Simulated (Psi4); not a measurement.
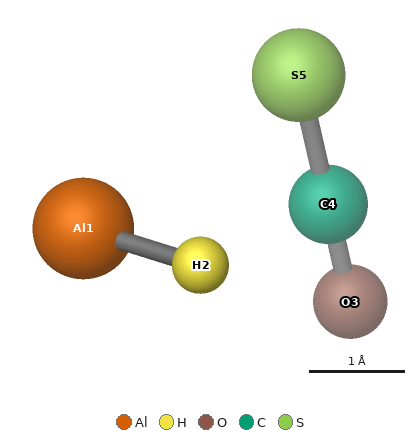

**Figure 1.** The structure as given in the input (ball-and-stick view, seen at a tilt; atoms are numbered from 1 in the order of the input). Sticks mark near contacts. Bond lengths as drawn: Al–H 1.61 Å, C–O 1.15 Å and C–S 1.54 Å.

## Run report: CHAlOS, interaction calculation (part 1 of 2)

System: CHAlOS, SMILES [AlH].O=C=S.
Method: MP2/cc-pVTZ, RHF (Psi4 1.11).

### The program's output
```
Psi4 1.11 release

    SCF Algorithm Type (re)set to DF.

   => Loading Basis Set <=

    Name: CC-PVTZ
    Role: ORBITAL
    Keyword: BASIS

         ---------------------------------------------------------
                                   SCF
                              RHF Reference
                        1 Threads,   1525 MiB Core
         ---------------------------------------------------------

  ==> Geometry <==

    Molecular point group: c1
    Full point group: C1

    Geometry (in Bohr), charge = 0, multiplicity = 1:

       Center              X                  Y                   Z               Mass
    ------------   -----------------  -----------------  -----------------  -----------------
      Gh(AL)          0.000000000000     0.000000000000    -1.524517654452    26.981538530000
      Gh(H)           0.000000000000     0.000000000000     1.524517654452     1.007825032230
         O            6.423103511386    -2.886122019628     0.080691305557    15.994914619570
         C            5.979093460949    -0.765981587693    -0.174157159722    12.000000000000
         S            5.374135436406     2.057514908137    -0.509678033297    31.972071174400

  Running in c1 symmetry.

  Rotational constants: A =      0.17444  B =      0.02894  C =      0.02619 [cm^-1]
  Rotational constants: A =   5229.55057  B =    867.59459  C =    785.28889 [MHz]
  Nuclear repulsion =   80.188075982931551

  Charge       = 0
  Multiplicity = 1
  Electrons    = 30
  Nalpha       = 15
  Nbeta        = 15

  ==> Algorithm <==

  SCF Algorithm Type is DF.
  DIIS enabled.
  MOM disabled.
  Fractional occupation disabled.
  Guess Type is SAD.
  Energy threshold   = 1.00e-08
  Density threshold  = 1.00e-08
  Integral threshold = 1.00e-12

  ==> Primary Basis <==

  Basis Set: CC-PVTZ
    Blend: CC-PVTZ
    Number of shells: 50
    Number of basis functions: 142
    Number of Cartesian functions: 163
    Spherical Harmonics?: true
    Max angular momentum: 3

   => Loading Basis Set <=

    Name: (CC-PVTZ AUX)
    Role: JKFIT
    Keyword: DF_BASIS_SCF

  ==> Integral Setup <==

  DFHelper Memory: AOs need 0.069 GiB; user supplied 1.118 GiB.
  SCF_SUBTYPE=INCORE selected. In-core MEM_DF algorithm will be used.
  Using in-core AOs.

  ==> MemDFJK: Density-Fitted J/K Matrices <==

    J tasked:                   Yes
    K tasked:                   Yes
    wK tasked:                   No
    Memory [MiB]:              1144
    Algorithm:                 Core
    Schwarz Cutoff:           1E-12
    Mask sparsity (%):       1.1109
    Fitting Condition:        1E-10

   => Auxiliary Basis Set <=

  Basis Set: (CC-PVTZ AUX)
    Blend: CC-PVTZ-JKFIT
    Number of shells: 134
    Number of basis functions: 430
    Number of Cartesian functions: 517
    Spherical Harmonics?: true
    Max angular momentum: 4

  Minimum eigenvalue in the overlap matrix is 1.0496568984E-03.
  Reciprocal condition number of the overlap matrix is 2.1539949052E-04.
    Using symmetric orthogonalization.

  ==> Pre-Iterations <==

  SCF Guess: Superposition of Atomic Densities via on-the-fly atomic UHF (no occupation information).

   -------------------------
    Irrep   Nso     Nmo
   -------------------------
     A        142     142
   -------------------------
    Total     142     142
   -------------------------

  ==> Iterations <==

                           Total Energy        Delta E     RMS |[F,P]|

   @DF-RHF iter SAD:  -509.73802691411032   -5.09738e+02   0.00000e+00
   @DF-RHF iter   1:  -510.28058070993586   -5.42554e-01   2.69659e-03 ADIIS/DIIS
   @DF-RHF iter   2:  -510.30292376452502   -2.23431e-02   2.26837e-03 ADIIS/DIIS
   @DF-RHF iter   3:  -510.33798055258939   -3.50568e-02   2.28561e-04 ADIIS/DIIS
   @DF-RHF iter   4:  -510.33898917877076   -1.00863e-03   9.61020e-05 DIIS
   @DF-RHF iter   5:  -510.33917090367703   -1.81725e-04   3.24318e-05 DIIS
   @DF-RHF iter   6:  -510.33920094017651   -3.00365e-05   1.42835e-05 DIIS
   @DF-RHF iter   7:  -510.33920568337101   -4.74319e-06   2.73008e-06 DIIS
   @DF-RHF iter   8:  -510.33920579845733   -1.15086e-07   5.15843e-07 DIIS
   @DF-RHF iter   9:  -510.33920580317971   -4.72238e-09   1.26642e-07 DIIS
   @DF-RHF iter  10:  -510.33920580348666   -3.06954e-10   2.31205e-08 DIIS
   @DF-RHF iter  11:  -510.33920580349553   -8.86757e-12   3.17538e-09 DIIS
  Energy and wave function converged.

  ==> Post-Iterations <==

    Orbital Energies [Eh]
    ---------------------

    Doubly Occupied:

       1A    -91.987952     2A    -20.653069     3A    -11.431262
       4A     -8.993613     5A     -6.675369     6A     -6.672321
       7A     -6.672306     8A     -1.504738     9A     -1.099564
      10A     -0.775335    11A     -0.659635    12A     -0.659581
      13A     -0.636368    14A     -0.421997    15A     -0.421992

    Virtual:

      16A      0.077185    17A      0.110922    18A      0.115369
      19A      0.125750    20A      0.137748    21A      0.149328
      22A      0.203628    23A      0.261574    24A      0.274381
      25A      0.331454    26A      0.343692    27A      0.355341
      28A      0.381984    29A      0.413161    30A      0.418726
      31A      0.429747    32A      0.467388    33A      0.480621
      34A      0.486575    35A      0.519777    36A      0.551232
      37A      0.569161    38A      0.581212    39A      0.595984
      40A      0.641024    41A      0.681152    42A      0.686688
      43A      0.687607    44A      0.751762    45A      0.811270
      46A      0.840255    47A      0.844749    48A      0.846323
      49A      0.886674    50A      0.928641    51A      0.979631
      52A      1.035181    53A      1.080232    54A      1.118899
      55A      1.122019    56A      1.188587    57A      1.243382
      58A      1.266361    59A      1.296507    60A      1.317031
      61A      1.355175    62A      1.369331    63A      1.379656
      64A      1.381480    65A      1.423718    66A      1.447702
      67A      1.467235    68A      1.506195    69A      1.513500
      70A      1.535564    71A      1.730941    72A      1.742347
      73A      1.800520    74A      1.835646    75A      1.856953
      76A      1.869181    77A      1.885712    78A      1.992790
      79A      2.009512    80A      2.079530    81A      2.103465
      82A      2.127320    83A      2.185105    84A      2.193227
      85A      2.201223    86A      2.221707    87A      2.231847
      88A      2.296041    89A      2.369638    90A      2.394508
      91A      2.454469    92A      2.520115    93A      2.641947
      94A      2.718826    95A      2.733507    96A      2.764491
      97A      2.874999    98A      2.890042    99A      2.894773
     100A      3.151686   101A      3.216503   102A      3.276846
     103A      3.301462   104A      3.309701   105A      3.420392
     106A      3.438367   107A      3.792917   108A      3.801019
     109A      3.954005   110A      3.989214   111A      4.031275
     112A      4.036416   113A      4.055478   114A      4.061354
     115A      4.417536   116A      4.609602   117A      4.617923
     118A      4.634500   119A      4.710860   120A      4.759099
     121A      5.181539   122A      5.413035   123A      5.537389
     124A      5.537424   125A      5.704554   126A      5.796740
     127A      5.944437   128A      5.947291   129A      6.769199
     130A      6.772280   131A      6.885007   132A      6.997014
     133A      7.004567   134A      7.293299   135A      7.298793
     136A      7.551773   137A      8.763060   138A     14.685076
     139A     16.357284   140A     16.454178   141A     16.652623
     142A     90.308997

    Final Occupation by Irrep:
              A
    DOCC [    15 ]
    NA   [    15 ]
    NB   [    15 ]

  @DF-RHF Final Energy:  -510.33920580349553

   => Energetics <=

    Nuclear Repulsion Energy =             80.1880759829315508
    One-Electron Energy =                -862.5243565991153218
    Two-Electron Energy =                 271.9970748126882540
    Total Energy =                       -510.3392058034955312

Computation Completed

Properties will be evaluated at   0.000000,   0.000000,   0.000000 [a0]

Properties computed using the SCF density matrix

 Multipole Moments:

 ------------------------------------------------------------------------------------
     Multipole            Electronic (a.u.)      Nuclear  (a.u.)        Total (a.u.)
 ------------------------------------------------------------------------------------

 L = 1.  Multiply by 2.5417464519 to convert [e a0] to [Debye]
 Dipole X            :       -173.3040154          173.2455558           -0.0584595
 Dipole Y            :         -4.9325296            5.2353728            0.3028433
 Dipole Z            :          8.5187443           -8.5542610           -0.0355167
 Magnitude           :                                                    0.3104722

 ------------------------------------------------------------------------------------

	total time  =          3 seconds =       0.05 minutes

  //>>>>>>>>>>>>>>>>>>>>>>>>>>>>>>>>>>>//
  //               DFMP2               //
  //<<<<<<<<<<<<<<<<<<<<<<<<<<<<<<<<<<<//

   => Loading Basis Set <=

    Name: (CC-PVTZ AUX)
    Role: RIFIT
    Keyword: DF_BASIS_MP2

	 --------------------------------------------------------
	                          DF-MP2
	      2nd-Order Density-Fitted Moller-Plesset Theory
	              RMP2 Wavefunction,   1 Threads

	 --------------------------------------------------------

   => Auxiliary Basis Set <=

  Basis Set: (CC-PVTZ AUX)
    Blend: CC-PVTZ-RI
    Number of shells: 120
    Number of basis functions: 436
    Number of Cartesian functions: 549
    Spherical Harmonics?: true
    Max angular momentum: 4

	 --------------------------------------------------------
	                 NBF =   142, NAUX =   436
	 --------------------------------------------------------
	   CLASS    FOCC     OCC    AOCC    AVIR     VIR    FVIR
	   PAIRS       7      15       8     127     127       0
	 --------------------------------------------------------

	-----------------------------------------------------------
	 ==================> DF-MP2 Energies <====================
	-----------------------------------------------------------
	 Reference Energy          =    -510.3392058034955312 [Eh]
	 Singles Energy            =      -0.0000000000000000 [Eh]
	 Same-Spin Energy          =      -0.1448985010478635 [Eh]
	 Opposite-Spin Energy      =      -0.4004298926140918 [Eh]
	 Correlation Energy        =      -0.5453283936619554 [Eh]
	 Total Energy              =    -510.8845341971575067 [Eh]
	-----------------------------------------------------------
	 ================> DF-SCS-MP2 Energies <==================
	-----------------------------------------------------------
	 SCS Same-Spin Scale       =       0.3333333333333333 [-]
	 SCS Opposite-Spin Scale   =       1.2000000000000000 [-]
	 SCS Same-Spin Energy      =      -0.0482995003492878 [Eh]
	 SCS Opposite-Spin Energy  =      -0.4805158711369102 [Eh]
	 SCS Correlation Energy    =      -0.5288153714861981 [Eh]
	 SCS Total Energy          =    -510.8680211749817204 [Eh]
	-----------------------------------------------------------

	total time  =          1 seconds =       0.02 minutes

    Psi4 run time: 0:00:03.55

    -----------------------------------------------------------------------
                               Psi4 1.11 release

    h
    h
    h

    -----------------------------------------------------------------------

    Memory:     1.5 GiB
    Threads:    1
                ecpint, einsums, f̶o̶r̶t̶e̶, gauxc, gcp, g̶d̶m̶a̶, geometric, g̶p̶u̶_̶d̶f̶c̶c̶,
                i̶n̶t̶e̶g̶r̶a̶t̶o̶r̶x̶x̶, i̶p̶i̶, libefp, m̶d̶i̶, m̶p̶2̶d̶, m̶r̶c̶c̶, ooo,
                o̶p̶e̶n̶f̶e̶r̶m̶i̶o̶n̶p̶s̶i̶4̶, pcmsolver, p̶s̶i̶4̶f̶o̶c̶k̶c̶i̶, p̶s̶i̶x̶a̶s̶,
                p̶y̶e̶i̶n̶s̶u̶m̶s̶, r̶e̶s̶p̶, s̶i̶m̶i̶n̶t̶, s̶n̶s̶m̶p̶2̶,
                v̶2̶r̶d̶m̶_̶c̶a̶s̶s̶c̶f̶

    SCF Algorithm Type (re)set to DF.

  ==> Geometry <==

    Molecular point group: c1
    Full point group: C1

    Geometry (in Bohr), charge = 0, multiplicity = 1:

       Center              X                  Y                   Z               Mass
    ------------   -----------------  -----------------  -----------------  -----------------
         AL           0.000000000000     0.000000000000    -1.524517654452    26.981538530000
         H            0.000000000000     0.000000000000     1.524517654452     1.007825032230
      Gh(O)           6.423103511386    -2.886122019628     0.080691305557    15.994914619570
      Gh(C)           5.979093460949    -0.765981587693    -0.174157159722    12.000000000000
      Gh(S)           5.374135436406     2.057514908137    -0.509678033297    31.972071174400

  Running in c1 symmetry.

  Rotational constants: A =      0.17444  B =      0.02894  C =      0.02619 [cm^-1]
  Rotational constants: A =   5229.55057  B =    867.59459  C =    785.28889 [MHz]
  Nuclear repulsion =    4.263643639035016

  Charge       = 0
  Multiplicity = 1
  Electrons    = 14
  Nalpha       = 7
  Nbeta        = 7

  ==> Iterations <==

                           Total Energy        Delta E     RMS |[F,P]|
```

Timing: the Psi4 run behind this (5 atoms in its input) took 14 s of wall time on one thread of Intel Xeon at 2.6 GHz (Ice Lake). The host was shared, so the time is rough.
